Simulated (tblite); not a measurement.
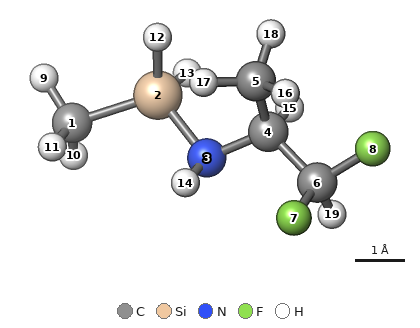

The starting structure (ball-and-stick view, seen at a tilt; atoms are numbered from 1 in the order of the input).

## Run report: C$_{4}$H$_{11}$F$_{2}$NSi, geometry relaxation (part 1 of 3)

System: C$_{4}$H$_{11}$F$_{2}$NSi.
Method: GFN2-xTB geometry optimisation, gas phase (tblite 0.8.0).

It belongs to a series of runs on one base structure; here: Si replaced by C.

The program's output
```
step      E/eV     max force
  0    -769.78464    1.890
  1    -769.97846    0.840
  2    -770.06381    0.585
  3    -770.11359    0.409
  4    -770.14501    0.374
  5    -770.17759    0.417
  6    -770.21528    0.527
  7    -770.25482    0.500
  8    -770.28618    0.415
  9    -770.30795    0.351
 10    -770.32890    0.318
 11    -770.35028    0.344
 12    -770.36848    0.399
 13    -770.38210    0.290
 14    -770.39236    0.298
 15    -770.40221    0.309
 16    -770.41290    0.306
 17    -770.42060    0.203
 18    -770.42620    0.156
 19    -770.43259    0.192
 20    -770.44128    0.352
 21    -770.45240    0.419
 22    -770.46304    0.296
 23    -770.47077    0.314
 24    -770.47658    0.299
 25    -770.48363    0.289
 26    -770.49172    0.283
 27    -770.49770    0.181
 28    -770.50169    0.146
 29    -770.50525    0.229
 30    -770.50906    0.242
 31    -770.51298    0.162
 32    -770.51696    0.164
 33    -770.52179    0.169
 34    -770.52812    0.287
 35    -770.53482    0.289
 36    -770.54029    0.159
 37    -770.54442    0.179
 38    -770.54840    0.194
 39    -770.55317    0.220
 40    -770.55915    0.146
 41    -770.56238    0.101
 42    -770.56447    0.109
 43    -770.56672    0.122
 44    -770.56887    0.106
 45    -770.57091    0.096
 46    -770.57266    0.101
 47    -770.57437    0.100
 48    -770.57627    0.106
 49    -770.57845    0.104
 50    -770.58026    0.098
 51    -770.58177    0.103
 52    -770.58315    0.093
 53    -770.58502    0.119
 54    -770.58731    0.144
 55    -770.59015    0.132
 56    -770.59260    0.134
 57    -770.59641    0.181
 58    -770.60027    0.193
 59    -770.60463    0.199
 60    -770.60734    0.110
 61    -770.60913    0.090
 62    -770.61017    0.082
 63    -770.61317    0.099
 64    -770.61418    0.070
 65    -770.61494    0.050
 66    -770.61550    0.044
 67    -770.61623    0.052
 68    -770.61677    0.049
 69    -770.61711    0.044
 70    -770.61736    0.037
 71    -770.61767    0.043
 72    -770.61805    0.041
 73    -770.61830    0.031
 74    -770.61844    0.025
 75    -770.61854    0.023
 76    -770.61864    0.025
 77    -770.61873    0.019
 78    -770.61879    0.018
 79    -770.61884    0.016
 80    -770.61889    0.017
 81    -770.61895    0.017
 82    -770.61900    0.016
 83    -770.61907    0.018
 84    -770.61914    0.021
 85    -770.61924    0.023
 86    -770.61933    0.022
 87    -770.61942    0.020
 88    -770.61949    0.020
 89    -770.61956    0.020
 90    -770.61964    0.023
 91    -770.61974    0.021
 92    -770.61985    0.020
 93    -770.61995    0.023
 94    -770.62005    0.024
 95    -770.62015    0.022
 96    -770.62028    0.022
 97    -770.62045    0.023
 98    -770.62061    0.030
 99    -770.62075    0.034
100    -770.62088    0.033
101    -770.62104    0.028
102    -770.62119    0.028
103    -770.62129    0.016
104    -770.62134    0.014
105    -770.62136    0.013
106    -770.62139    0.011
107    -770.62144    0.016
108    -770.62148    0.014
109    -770.62151    0.009
```

Trajectory as extended XYZ (Å, eV, eV/Å), 26 of the 110 frames kept, from step=0 to step=109
```
19
Properties=species:S:1:pos:R:3:forces:R:3 step=0 energy=-769.78464
C     3.0355    0.0867   -0.7259    0.1530  -0.3030   0.3500
Si    1.5066   -0.1699    0.3543    0.3470  -0.9840   0.0450
N     0.0459   -0.3828   -0.5922    0.2970   0.8430  -0.8410
C    -1.1088   -0.3697    0.2771    1.1420  -1.3660   0.6330
C    -1.1434    0.9353    1.0207   -1.0980   1.0940   0.3680
C    -2.4179   -0.6856   -0.4155   -0.2980   0.1540   0.5660
F    -2.6844    0.2278   -1.3929   -0.2490  -0.4790   0.5230
F    -3.4047   -0.6246    0.5679    0.3820   0.1060  -1.0970
H     3.8749    0.3377   -0.0249   -0.7560  -0.1270  -1.0300
H     3.2710   -0.8814   -1.2247   -0.0400   1.0880   0.1620
H     2.8370    0.8988   -1.4430    0.5970  -0.5610   0.2460
H     1.3995    0.8917    1.3496    0.3660   0.1550   0.1340
H     1.7165   -1.4192    1.1552   -0.2600   0.3180  -0.3350
H    -0.0865    0.3625   -1.3236    0.1950  -1.0970   0.7330
H    -0.9243   -1.2242    1.0030   -0.3650   0.7300  -0.6530
H    -2.1420    1.4048    0.8745    0.6810  -0.0590   0.3240
H    -0.3594    1.5976    0.6009   -0.9320  -0.1590   0.5450
H    -0.9830    0.7295    2.0861   -0.0360   0.5310  -0.3500
H    -2.4423   -1.7056   -0.8141   -0.1270   0.1170  -0.3210
19
Properties=species:S:1:pos:R:3:forces:R:3 step=4 energy=-770.14501
C     3.0179    0.0760   -0.7123    0.1270  -0.0060  -0.1420
Si    1.5247   -0.2101    0.3606   -0.0260   0.1710   0.1940
N     0.0788   -0.3757   -0.5872   -0.1250  -0.0480   0.1160
C    -1.0690   -0.3831    0.2885   -0.1790  -0.0450   0.1050
C    -1.1841    0.9463    1.0344   -0.1210   0.0800   0.0750
C    -2.3962   -0.6976   -0.3967   -0.0520   0.0110  -0.2060
F    -2.7020    0.2031   -1.3585    0.0580   0.1230  -0.1320
F    -3.4018   -0.6135    0.5094   -0.0350  -0.0760   0.0520
H     3.8494    0.3374   -0.0806    0.2100   0.0720   0.1040
H     3.2798   -0.8268   -1.2333    0.1110  -0.2100  -0.2530
H     2.8832    0.8634   -1.4322   -0.0010   0.2010  -0.2290
H     1.4397    0.8889    1.3478    0.2830  -0.0730  -0.0370
H     1.6934   -1.4214    1.1392   -0.1100  -0.3490   0.0770
H    -0.0778    0.3162   -1.3126    0.1490  -0.1860  -0.0960
H    -0.9335   -1.2071    0.9894    0.0930  -0.0550   0.1610
H    -2.1442    1.4206    0.8960   -0.2860  -0.0040   0.0890
H    -0.4273    1.6086    0.6404   -0.0960   0.3220   0.0250
H    -0.9902    0.7809    2.0832   -0.1050   0.1790   0.2320
H    -2.4505   -1.6966   -0.8430    0.1050  -0.1070  -0.1360
19
Properties=species:S:1:pos:R:3:forces:R:3 step=9 energy=-770.30795
C     3.0480    0.0683   -0.7557   -0.0500  -0.0230   0.0130
Si    1.5643   -0.2412    0.3871    0.1430  -0.0340  -0.1570
N     0.0827   -0.3852   -0.5157    0.0940   0.0810   0.1570
C    -1.0899   -0.3693    0.3307    0.0410   0.2440   0.0050
C    -1.2549    0.9866    1.0770   -0.0070  -0.0610  -0.0600
C    -2.3910   -0.7055   -0.4272    0.1720   0.1030   0.1160
F    -2.6852    0.2197   -1.3761    0.1510  -0.0430   0.0210
F    -3.4146   -0.6478    0.4612   -0.1220  -0.1830  -0.0790
H     3.8834    0.3472   -0.1185    0.0290  -0.1270  -0.1230
H     3.3205   -0.8241   -1.3113    0.0190   0.0530   0.0610
H     2.9212    0.8745   -1.4767   -0.1470  -0.0930   0.1200
H     1.5799    0.8794    1.3562    0.0530  -0.1390  -0.0190
H     1.6302   -1.5162    1.1323    0.0500   0.1800  -0.1300
H    -0.0233    0.2049   -1.3319   -0.0720  -0.0480   0.0630
H    -0.9266   -1.1969    1.0360   -0.2430   0.2460   0.0620
H    -2.2457    1.4160    0.9513   -0.0760  -0.1830   0.0250
H    -0.5458    1.7135    0.6849   -0.0720  -0.0890  -0.1100
H    -1.0473    0.8868    2.1400   -0.1050  -0.1260  -0.0800
H    -2.4158   -1.7015   -0.9111    0.1400   0.2430   0.1150
19
Properties=species:S:1:pos:R:3:forces:R:3 step=13 energy=-770.38210
C     3.0678    0.0555   -0.7825   -0.0230  -0.0780   0.0340
Si    1.6108   -0.2619    0.3765   -0.1640   0.1180   0.1680
N     0.0946   -0.3639   -0.4515   -0.0750   0.0160  -0.0990
C    -1.0970   -0.3236    0.3633   -0.0090  -0.1330   0.0200
C    -1.3025    1.0145    1.0939   -0.0750   0.0310   0.0110
C    -2.3659   -0.6824   -0.4235    0.0300  -0.0490  -0.0910
F    -2.6368    0.2323   -1.3869   -0.0440   0.1330   0.1060
F    -3.4384   -0.7104    0.4140    0.1100   0.1370  -0.1260
H     3.9168    0.3235   -0.1635    0.0670   0.0050  -0.0550
H     3.3473   -0.8230   -1.3480   -0.0260  -0.0710  -0.0900
H     2.8988    0.8686   -1.4805   -0.0450  -0.0110   0.0020
H     1.6725    0.8426    1.3607   -0.0010  -0.0750   0.0030
H     1.6131   -1.5348    1.1003    0.1850  -0.0560   0.0240
H    -0.0086    0.1289   -1.3260   -0.1090   0.0940   0.0080
H    -0.9799   -1.1330    1.0881   -0.0330  -0.0080   0.1710
H    -2.3241    1.3646    0.9861   -0.0570   0.0520  -0.0530
H    -0.6278    1.7575    0.6793   -0.0780   0.0470  -0.0040
H    -1.1028    0.9124    2.1552    0.0950  -0.0100   0.0020
H    -2.3476   -1.6583   -0.9227    0.2510  -0.1410  -0.0320
19
Properties=species:S:1:pos:R:3:forces:R:3 step=17 energy=-770.42060
C     3.0706    0.0321   -0.7928   -0.0160   0.0130  -0.0470
Si    1.6142   -0.2658    0.3892    0.1240  -0.1240  -0.1020
N     0.0887   -0.3505   -0.4239    0.0010  -0.0230   0.0900
C    -1.1047   -0.3127    0.3893   -0.0260   0.0580   0.0370
C    -1.3462    1.0316    1.1038    0.0220  -0.0030  -0.0100
C    -2.3377   -0.6797   -0.4390    0.0020   0.0000   0.0160
F    -2.6122    0.2652   -1.3718    0.1020  -0.0480  -0.0820
F    -3.4341   -0.7239    0.3573   -0.0350  -0.1090   0.0090
H     3.9458    0.3069   -0.2079   -0.0910  -0.0440  -0.0150
H     3.3512   -0.8330   -1.3860   -0.1550  -0.0070   0.0370
H     2.8765    0.8545   -1.4774   -0.0120  -0.0540   0.0040
H     1.7289    0.8143    1.3764   -0.0690   0.0910   0.1230
H     1.6469   -1.5560    1.0850    0.1200  -0.0260   0.0310
H    -0.0277    0.1063   -1.3175   -0.0740   0.0870   0.1080
H    -1.0181   -1.0952    1.1526    0.0870  -0.0400  -0.1000
H    -2.3827    1.3452    0.9983    0.0550   0.0160   0.0360
H    -0.7019    1.7946    0.6761   -0.0640   0.0280  -0.0120
H    -1.1175    0.9310    2.1612    0.0050   0.0980  -0.0420
H    -2.2499   -1.6558   -0.9404    0.0250   0.0870  -0.0800
19
Properties=species:S:1:pos:R:3:forces:R:3 step=22 energy=-770.46304
C     3.0527    0.0049   -0.8186   -0.0870   0.0020   0.0120
Si    1.6417   -0.2906    0.4054   -0.1450   0.1380   0.2180
N     0.0883   -0.3370   -0.3654    0.0250   0.0860  -0.0160
C    -1.1129   -0.2918    0.4316    0.0440  -0.0730   0.0160
C    -1.3866    1.0579    1.1117   -0.0070   0.0880   0.0520
C    -2.2996   -0.6763   -0.4530    0.0340  -0.0190  -0.0440
F    -2.5399    0.2810   -1.3851   -0.0410   0.0270   0.0310
F    -3.4360   -0.7895    0.2805    0.1080  -0.0450  -0.1500
H     3.9468    0.2658   -0.2618    0.0030  -0.0560  -0.0230
H     3.2815   -0.8647   -1.4222   -0.0370  -0.0440  -0.0120
H     2.8391    0.8286   -1.4874   -0.0120   0.0740  -0.1030
H     1.7481    0.7911    1.4244   -0.0480  -0.1760  -0.1300
H     1.7556   -1.5917    1.0816   -0.0110   0.0450  -0.0260
H    -0.0776    0.1320   -1.2454    0.2650   0.0670   0.0230
H    -1.0243   -1.0752    1.1886   -0.0370  -0.0300   0.0780
H    -2.4346    1.3320    1.0282   -0.0510  -0.0610   0.0580
H    -0.8039    1.8512    0.6541    0.0680  -0.0380  -0.0990
H    -1.1222    0.9985    2.1605    0.0200   0.0760   0.0770
H    -2.1260   -1.6169   -0.9954   -0.0900  -0.0610   0.0400
19
Properties=species:S:1:pos:R:3:forces:R:3 step=26 energy=-770.49172
C     3.0207   -0.0081   -0.8362    0.0150   0.0100  -0.0490
Si    1.6447   -0.2942    0.4371    0.1470  -0.1040  -0.1830
N     0.0952   -0.3129   -0.3213    0.0100  -0.0100   0.0270
C    -1.1138   -0.2824    0.4613   -0.0590   0.0670  -0.0450
C    -1.4116    1.0818    1.1253    0.0090  -0.1190  -0.0390
C    -2.2642   -0.6775   -0.4713   -0.0220  -0.0230  -0.0100
F    -2.5012    0.2958   -1.3881    0.0150   0.0150   0.0210
F    -3.4229   -0.8437    0.2059   -0.0650   0.0250   0.0660
H     3.9401    0.2259   -0.3047   -0.0650  -0.0110  -0.0460
H     3.2231   -0.8872   -1.4423   -0.1010   0.0400   0.0300
H     2.8157    0.8204   -1.5108   -0.0170  -0.0630   0.0590
H     1.7523    0.7556    1.4446    0.0220   0.1760   0.2210
H     1.8148   -1.6044    1.0748   -0.0720  -0.0210   0.0300
H    -0.0424    0.1657   -1.1988    0.1300   0.0780  -0.0160
H    -1.0361   -1.0663    1.2239   -0.0380   0.0790  -0.0230
H    -2.4748    1.3094    1.0639    0.0560  -0.0230   0.0350
H    -0.8585    1.8742    0.6207   -0.0730  -0.1130   0.0090
H    -1.1222    1.0639    2.1731    0.0330   0.0260  -0.0830
H    -2.0686   -1.6069   -1.0248    0.0770  -0.0290  -0.0050
19
Properties=species:S:1:pos:R:3:forces:R:3 step=31 energy=-770.51298
C     2.9897   -0.0255   -0.8599   -0.0210  -0.0080   0.0510
Si    1.6697   -0.2993    0.4664   -0.0770   0.0410   0.1370
N     0.1119   -0.2901   -0.2778    0.0030   0.0070  -0.0110
C    -1.1193   -0.2699    0.4756    0.0560  -0.0470   0.0270
C    -1.4396    1.0840    1.1268   -0.0140   0.0950  -0.0150
C    -2.2367   -0.6826   -0.4882    0.0360   0.0460  -0.0170
F    -2.4586    0.3098   -1.3869   -0.0670  -0.0150  -0.0670
F    -3.4180   -0.8894    0.1424    0.0950   0.0180   0.0090
H     3.9295    0.1842   -0.3619    0.0650   0.0000  -0.0500
H     3.1341   -0.9119   -1.4676   -0.0200  -0.0040  -0.0280
H     2.7778    0.8045   -1.5245   -0.0420   0.0280   0.0030
H     1.7643    0.7434    1.5077    0.0810  -0.0500  -0.0200
H     1.8597   -1.6224    1.0769   -0.0910   0.0280   0.0290
H     0.0143    0.2246   -1.1430   -0.0050   0.0050   0.0600
H    -1.0595   -1.0364    1.2516    0.0390  -0.1000  -0.0120
H    -2.5079    1.2800    1.1079   -0.0460  -0.0420   0.0110
H    -0.9361    1.8738    0.5803   -0.0110   0.0960  -0.1020
H    -1.1048    1.1250    2.1588    0.0620  -0.1060  -0.0250
H    -1.9804   -1.5926   -1.0523   -0.0440   0.0090   0.0210
19
Properties=species:S:1:pos:R:3:forces:R:3 step=35 energy=-770.53482
C     2.9615   -0.0362   -0.8618    0.0010   0.0290   0.0100
Si    1.6814   -0.2868    0.5256    0.0920  -0.1130  -0.2500
N     0.1392   -0.2796   -0.2511   -0.0390   0.0630   0.0580
C    -1.1089   -0.2679    0.4717   -0.0580   0.0980   0.0050
C    -1.4537    1.0884    1.1117    0.0730  -0.0350  -0.0070
C    -2.2156   -0.6782   -0.5030    0.0390  -0.0230  -0.0680
F    -2.4594    0.3047   -1.4058    0.0230   0.0310  -0.0160
F    -3.3936   -0.9012    0.1263    0.0420  -0.0150   0.0410
H     3.9367    0.1606   -0.4217   -0.0640  -0.0780  -0.0580
H     3.0524   -0.9219   -1.4909   -0.0200   0.0980   0.1470
H     2.7376    0.7999   -1.5233   -0.0610  -0.0510   0.1350
H     1.8091    0.7398    1.5682    0.0750   0.0260   0.0350
H     1.8218   -1.6297    1.1007   -0.0240   0.0360   0.0840
H     0.0782    0.2808   -1.0896   -0.0940   0.0200  -0.0190
H    -1.0627   -1.0409    1.2455    0.0220  -0.0060  -0.0420
H    -2.5318    1.2449    1.1488    0.1080  -0.0690   0.0110
H    -1.0025    1.8837    0.5216   -0.0840   0.0240   0.0220
H    -1.0581    1.1302    2.1222    0.0220   0.0640  -0.0280
H    -1.9415   -1.5816   -1.0626   -0.0540  -0.0980  -0.0610
19
Properties=species:S:1:pos:R:3:forces:R:3 step=39 energy=-770.55317
C     2.9298   -0.0488   -0.8650    0.0480  -0.0290   0.0050
Si    1.7050   -0.2942    0.5542   -0.0990   0.0600   0.1870
N     0.1587   -0.2476   -0.2101    0.0280   0.0730  -0.1120
C    -1.1052   -0.2542    0.4764    0.0680  -0.0950  -0.0710
C    -1.4652    1.0965    1.1024   -0.0470   0.0270   0.0250
C    -2.1813   -0.6801   -0.5304   -0.0370  -0.0220   0.0320
F    -2.4358    0.3086   -1.4246    0.0340  -0.0310   0.0130
F    -3.3602   -0.9325    0.0916    0.0420  -0.0050  -0.0390
H     3.9344    0.1131   -0.4949    0.0400   0.0090   0.0680
H     2.9593   -0.9285   -1.4957    0.0020  -0.1080  -0.0550
H     2.6783    0.7887   -1.5035   -0.0460   0.1310   0.0030
H     1.8633    0.7211    1.6241    0.0610  -0.1100  -0.1500
H     1.8179   -1.6348    1.1365   -0.0060   0.0000   0.0520
H     0.1035    0.3428   -1.0282   -0.0290   0.0130  -0.0630
H    -1.0665   -1.0368    1.2423   -0.0240   0.0610   0.0040
H    -2.5448    1.1971    1.1963    0.0350  -0.0260   0.0710
H    -1.0992    1.9066    0.4699   -0.0410  -0.0880   0.0750
H    -1.0119    1.1713    2.0868    0.0100   0.1020  -0.0560
H    -1.8898   -1.5793   -1.0958   -0.0370   0.0410   0.0130
19
Properties=species:S:1:pos:R:3:forces:R:3 step=44 energy=-770.56887
C     2.9138   -0.0638   -0.8662   -0.0170  -0.0420   0.0060
Si    1.7153   -0.3046    0.5860    0.0430  -0.0100  -0.0950
N     0.1805   -0.2081   -0.1954   -0.0320  -0.0040  -0.0040
C    -1.0926   -0.2446    0.4701   -0.0510   0.0390  -0.0230
C    -1.4875    1.0982    1.0994    0.0240  -0.0060   0.0230
C    -2.1549   -0.6816   -0.5491   -0.0180  -0.0120   0.0020
F    -2.4167    0.3057   -1.4423    0.0230   0.0090   0.0160
F    -3.3302   -0.9545    0.0658   -0.0640   0.0200   0.0180
H     3.9401    0.0812   -0.5426   -0.0860  -0.0150   0.0600
H     2.8986   -0.9383   -1.5123    0.0130   0.0710  -0.0080
H     2.6321    0.7989   -1.4672    0.0670  -0.0600   0.0270
H     1.9603    0.6926    1.6413   -0.0070   0.0280  -0.0100
H     1.7746   -1.6421    1.1841    0.0020   0.0010  -0.0010
H     0.1298    0.3807   -1.0158   -0.0020   0.0070   0.0100
H    -1.0703   -1.0212    1.2425    0.0740   0.0170  -0.0300
H    -2.5602    1.1401    1.2666   -0.0130  -0.0200   0.0460
H    -1.2037    1.9171    0.4421   -0.0490  -0.0270  -0.0620
H    -0.9737    1.2290    2.0470    0.0180  -0.0120   0.0030
H    -1.8650   -1.5754   -1.1217    0.0750   0.0150   0.0220
19
Properties=species:S:1:pos:R:3:forces:R:3 step=48 energy=-770.57627
C     2.9046   -0.0789   -0.8661    0.0240   0.0410  -0.0130
Si    1.7117   -0.3123    0.5800   -0.0570   0.0130   0.0600
N     0.1763   -0.1962   -0.1996   -0.0030   0.0220   0.0340
C    -1.0949   -0.2380    0.4718    0.0230  -0.0120   0.0250
C    -1.4966    1.0995    1.1035   -0.0180   0.0240  -0.0070
C    -2.1509   -0.6811   -0.5490    0.0120   0.0180   0.0030
F    -2.4008    0.3078   -1.4438   -0.0310   0.0120   0.0030
F    -3.3338   -0.9594    0.0513    0.0320   0.0150  -0.0370
H     3.9231    0.0675   -0.5290    0.0460  -0.0840   0.0460
H     2.8847   -0.9376   -1.5277    0.0550  -0.0220  -0.0230
H     2.6370    0.7930   -1.4526   -0.0020   0.0550  -0.0630
H     1.9785    0.6875    1.6333   -0.0400  -0.0050  -0.0480
H     1.7813   -1.6430    1.1955   -0.0400   0.0150  -0.0410
H     0.1272    0.3999   -1.0158   -0.0020  -0.0170   0.0430
H    -1.0510   -1.0140    1.2420    0.0080  -0.0160  -0.0030
H    -2.5673    1.1207    1.3035    0.0840  -0.0070   0.0080
H    -1.2452    1.9101    0.4206   -0.0860  -0.0150   0.0270
H    -0.9584    1.2497    2.0356    0.0130  -0.0070  -0.0470
H    -1.8352   -1.5660   -1.1210   -0.0160  -0.0330   0.0320
19
Properties=species:S:1:pos:R:3:forces:R:3 step=52 energy=-770.58315
C     2.8991   -0.0865   -0.8677    0.0410  -0.0240  -0.0110
Si    1.7092   -0.3191    0.5858    0.0600   0.0190  -0.0680
N     0.1802   -0.1720   -0.1904    0.0090  -0.0200  -0.0220
C    -1.0916   -0.2286    0.4714   -0.0030  -0.0170   0.0010
C    -1.5092    1.1005    1.1059   -0.0070   0.0070   0.0060
C    -2.1403   -0.6786   -0.5549   -0.0020  -0.0070   0.0080
F    -2.3950    0.3087   -1.4504    0.0260  -0.0200  -0.0140
F    -3.3267   -0.9600    0.0350    0.0120  -0.0120   0.0170
H     3.9190    0.0287   -0.5173   -0.0030  -0.0060  -0.0240
H     2.8782   -0.9315   -1.5497   -0.0020   0.0130   0.0340
H     2.6390    0.8013   -1.4396    0.0840  -0.0250   0.0190
H     2.0245    0.6807    1.6194   -0.0600   0.0400   0.0390
H     1.7372   -1.6443    1.2113   -0.0110  -0.0150  -0.0390
H     0.1411    0.4157   -1.0103   -0.0360   0.0510  -0.0120
H    -1.0297   -1.0086    1.2349   -0.0690  -0.0220   0.0470
H    -2.5648    1.0812    1.3645   -0.0020  -0.0120   0.0310
H    -1.3366    1.9091    0.3973   -0.0280  -0.0050   0.0450
H    -0.9264    1.2805    2.0056    0.0150   0.0220  -0.0680
H    -1.8169   -1.5679   -1.1184   -0.0240   0.0330   0.0110
```

The GFN2-xTB geometry optimisation behind this (19 atoms in its input) needed 1.4 s (wall time) on one thread of Arm Neoverse N1, with a peak memory of 0.18 GiB. The host was shared with other jobs, which can slow a run.
